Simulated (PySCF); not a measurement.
**C$_{5}$H$_{9}$ClSSi: density, localisation and related maps**

Input file:

```
{"job": {"kind": "nmr", "xc": "PBE0", "basis": "pcSseg-1"}, "charge": 0, "multiplicity": 1}
C     -2.854820    -0.402334    -0.885719
C     -1.706081    -0.565185    -0.235973
C     -0.908329     0.530896     0.255593
C      0.285601     0.431857     0.846151
C      1.059940     1.580736     1.393054
S      1.089894    -1.157136     1.079158
Si     1.929371    -1.397515    -0.879115
Cl     3.092853     0.171012    -1.373376
H     -3.252310     0.577310    -1.095305
H     -3.436785    -1.239514    -1.229904
H     -1.330368    -1.559819    -0.036415
H     -1.334077     1.520355     0.138326
H      1.217643     1.441536     2.462532
H      0.534119     2.518313     1.227995
H      2.041730     1.635366     0.922860
H      2.716984    -2.607086    -0.751957
H      0.847638    -1.466763    -1.847815
```

Command:

```sh
OMP_NUM_THREADS=1 python probes_run.py task.json out
```

Geometry: GFN2-xTB.

The calculation used PBE0/pcSseg-1, SCF density, gas phase, non-relativistic in PySCF.

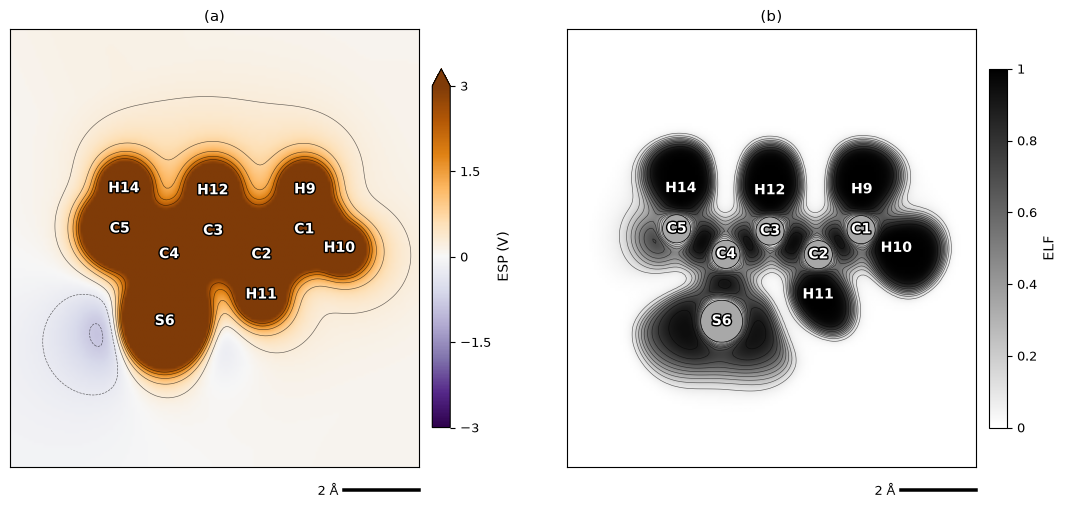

Figure 1. (a) electrostatic potential; (b) electron localisation function on the plane of atoms C5, C4 and S6. Grey discs cover the atomic cores in the ELF map.

> Interpret the plot.

Atoms in the plane: C, S and H.
C–C (1.33 Å): the ELF peaks at about 0.95 between the atoms: a multiple bond.
C–S (1.80 Å): the ELF peaks at about 0.90 between the atoms (a covalent bond).
C–H (1.08 Å): the ELF climbs to about 1 towards the hydrogen, as it does in any bond to H (a covalent bond by its length).
C–C (1.44 Å): the ELF peaks at about 0.95 between the atoms (a covalent bond).
C–C (1.49 Å): the ELF peaks at about 0.95 between the atoms (a shared electron pair).
The ELF also peaks beside S6, away from the bonds: lone-pair regions.
In this plane, outside the dense part of the molecule, the potential is most negative (−0.9 V) near S6.

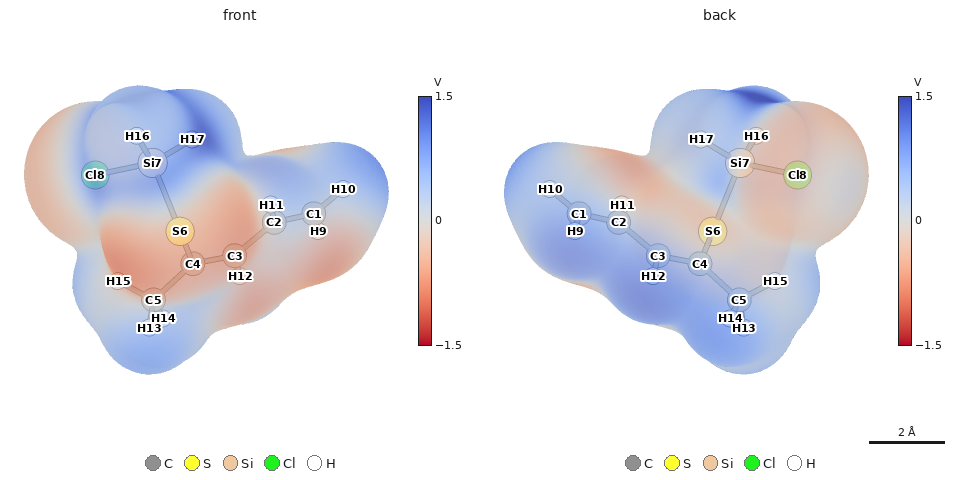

Figure 2. The molecular electrostatic potential painted on the density surface at 0.002 e/bohr³, seen from the front and from behind; red is negative and blue positive.

> Where is the surface potential most negative and most positive?

The most negative region (about −0.8 V) lies over S6, the most positive (about +1.4 V) over Si7.

The PBE0/pcSseg-1 NMR shielding run behind this (17 atoms in its input) took 86 s of wall time on one thread of Arm Neoverse N1, with a peak memory of 0.92 GiB. The host was shared, so the time is rough.
